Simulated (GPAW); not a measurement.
# Nb chain with two Cu atoms in line: one junction, four ways to compute it

The conductance of a Nb chain with two Cu atoms in line at zero bias, for electrons of each energy, on one geometry (GPAW), by PBE and DZP basis; PBE and SZP basis; PBE and SZ basis; LDA and DZP basis. SZ, SZP and DZP are atomic-orbital bases of growing size. The atoms stand where they were built, without relaxation. Both spins are treated alike.

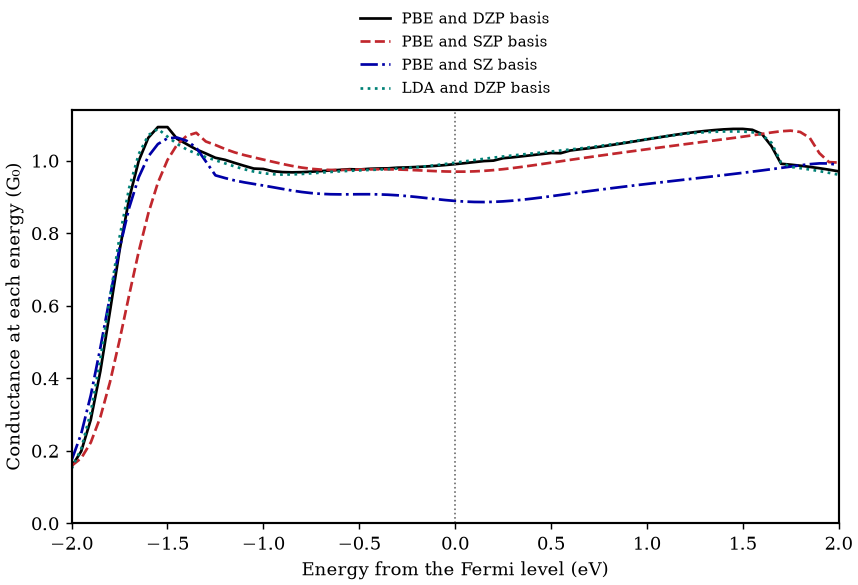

| run | conductance at the Fermi level (G₀ = 2e²/h) |
| --- | --- |
| PBE and DZP basis | 0.990 |
| PBE and SZP basis | 0.970 |
| PBE and SZ basis | 0.889 |
| LDA and DZP basis | 0.994 |

At the Fermi level the conductances lie within 12 % of each other. Over the whole window the curves differ from the first one by 0.07, 0.09 and 0.01 (root mean square). The largest difference from the first one anywhere in the window is 0.27 G₀.

Wall times in the study that this comes from, which may hold more runs than are used here (GPAW, transmission, Nb7Cu, 16 atoms, k-mesh 1×1×2, transverse mesh 1×1), all on 1 thread of Arm Neoverse V2, shared host:

| level | basis | wall time |
| --- | --- | --- |
| PBE, LCAO | dzp | 3.6 min |
| PBE, LCAO | szp(dzp) | 2.5 min |
| PBE, LCAO | sz(dzp) | 2.2 min |
| LDA, LCAO | dzp | 3.1 min |
